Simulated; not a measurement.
## Electronic structure of CdIrC6N6 in real space

Input

```
crystal:
  lattice:
    - [0.0, 5.5344521015, 5.5344521015]
    - [5.5344521015, 0.0, 5.5344521015]
    - [5.5344521015, 5.5344521015, 0.0]
  atoms:
    - { symbol: Cd, position: [0.0, 0.0, 0.0] }
    - { symbol: Ir, position: [0.5, 0.5, 0.5] }
    - { symbol: C, position: [0.7847545037, 0.2152454963, 0.2152454963] }
    - { symbol: C, position: [0.2152454963, 0.7847545037, 0.2152454963] }
    - { symbol: C, position: [0.2152454963, 0.2152454963, 0.7847545037] }
    - { symbol: C, position: [0.2152454963, 0.7847545037, 0.7847545037] }
    - { symbol: C, position: [0.7847545037, 0.2152454963, 0.7847545037] }
    - { symbol: C, position: [0.7847545037, 0.7847545037, 0.2152454963] }
    - { symbol: "N", position: [0.6792416341, 0.3207583659, 0.3207583659] }
    - { symbol: "N", position: [0.3207583659, 0.6792416341, 0.3207583659] }
    - { symbol: "N", position: [0.3207583659, 0.3207583659, 0.6792416341] }
    - { symbol: "N", position: [0.3207583659, 0.6792416341, 0.6792416341] }
    - { symbol: "N", position: [0.6792416341, 0.3207583659, 0.6792416341] }
    - { symbol: "N", position: [0.6792416341, 0.6792416341, 0.3207583659] }
basis:
  ecutwfc: 420
kpoints:
  mp_grid: { grid: [6, 6, 6] }
  band_path:
    path:
      - [[0.0, 0.0, 0.0], [0.5, 0.0, 0.5], [0.625, 0.25, 0.625]]
      - [[0.375, 0.375, 0.75], [0.0, 0.0, 0.0], [0.5, 0.5, 0.5], [0.5, 0.25, 0.75], [0.5, 0.0, 0.5]]
    npoints: 10
hamiltonian:
  xc: pbe
scf:
  occupations: { method: gaussian, width: 0.1 }
  n_extra_bands: 35
output:
  forces: true
  stress: true
  eigenvalues: true
  populations: true
  dos: { projected: true, de: 0.02, nscf_kmesh: { grid: [8, 8, 8] } }
  bader: false
  write_density: true
  write_potential: true
  elf: true
  volumetric_format: npy
```

Launched as:

```sh
dft run input.yaml --threads 1 --pin off --max-ram 2560MiB --backend cpu --events-out ev --progress --plain --runs-dir out
```

Below, planes, directions and counts refer to the conventional cell (a = 11.07 Å, b = 11.07 Å, c = 11.07 Å, α = 90.00°, β = 90.00°, γ = 90.00°).

Space group Fm-3m; a structure generated by program, which may or may not match a known phase; computed without spin polarisation.

Computed with an electronic-structure code, DFT PBE, scalar-relativistic, plane waves, PAW.

In a PAW calculation such maps are meaningful between the atoms, not at the nuclei.

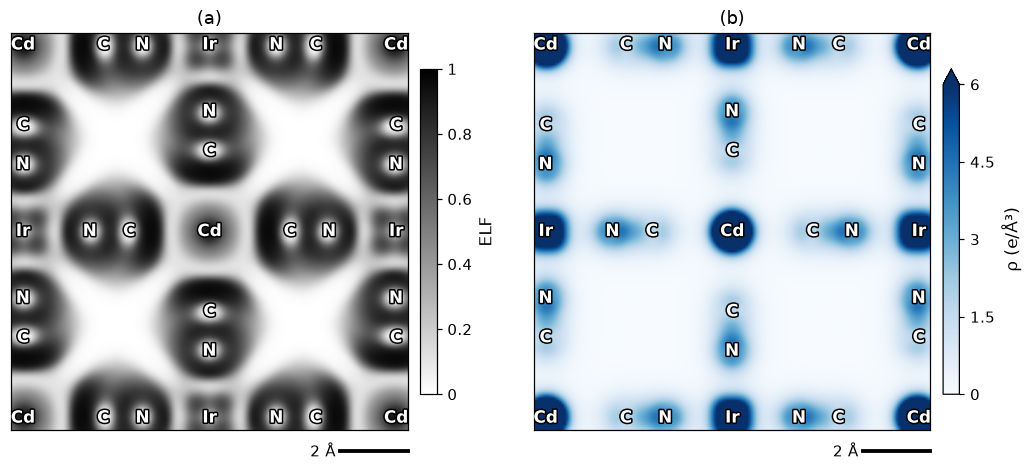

Figure 1. (a) electron localisation function; (b) valence pseudo-density on the (001) plane of the conventional cell.

**Describe what can be read from this map.**

The section cuts through Cd, Ir, C and N sites.
C–N (1.17 Å): ρ is about 3.4 e/Å³ halfway; the ELF peaks at about 0.85 between the atoms.
Ir–N (1.98 Å): ρ is about 0.94 e/Å³ halfway; the ELF peaks at about 0.90 in the valence shell of N, 0.6 Å from its nucleus, and is about 0.20 at the midpoint.
Cd–C (2.38 Å): the density is about 0.39 e/Å³ at the midpoint; the ELF peaks at about 0.95 in the valence shell of C, 0.6 Å from its nucleus, and drops to about 0.15 between the two atoms.
The density dies away to nearly zero in the voids.
The features right at Cd and Ir lie inside the PAW spheres, where the map follows smoothed inner orbitals and isn't to be read closely.

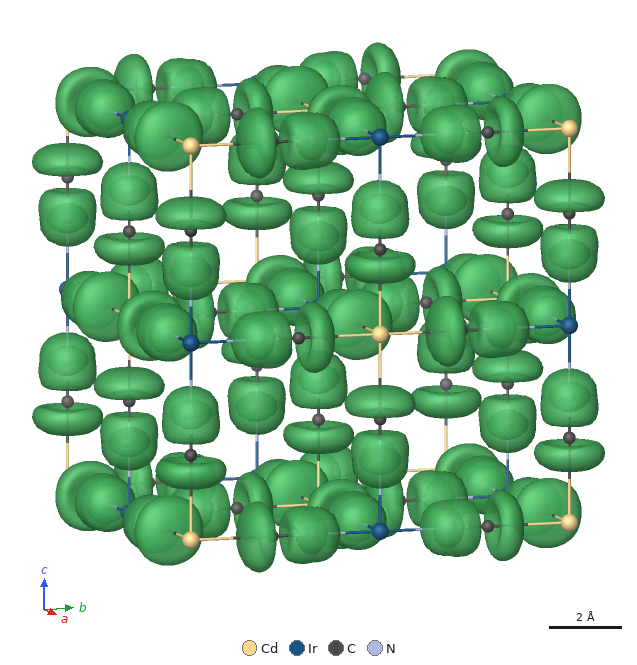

Figure 2. Isosurface of the electron localisation function at 0.75 (green), seen slightly off an axis. Core shells and regions of very low density are left out. Sticks mark near contacts.

**What do the ELF domains correspond to?**

At this value the surface marks out 24 lobes of the valence shell of C pointing towards Cd (polar bonds) and 24 regions on N in which the atom's valence shell and bonds are merged, counted in one cell of 56 atoms. Regions shared between cells count once.

**Metal or insulator at this level of theory?**

It is metallic or semimetallic at this level of theory: no gap opens; semilocal functionals without U, or without the true magnetic order, often close the gap of such compounds.

Run time: the PBE single point behind this (14 atoms in its input) took 62 s of wall time on one thread of AMD EPYC 9R14 (Zen 4), with a peak memory of 1.3 GiB. The host was shared, and the program was a development build.
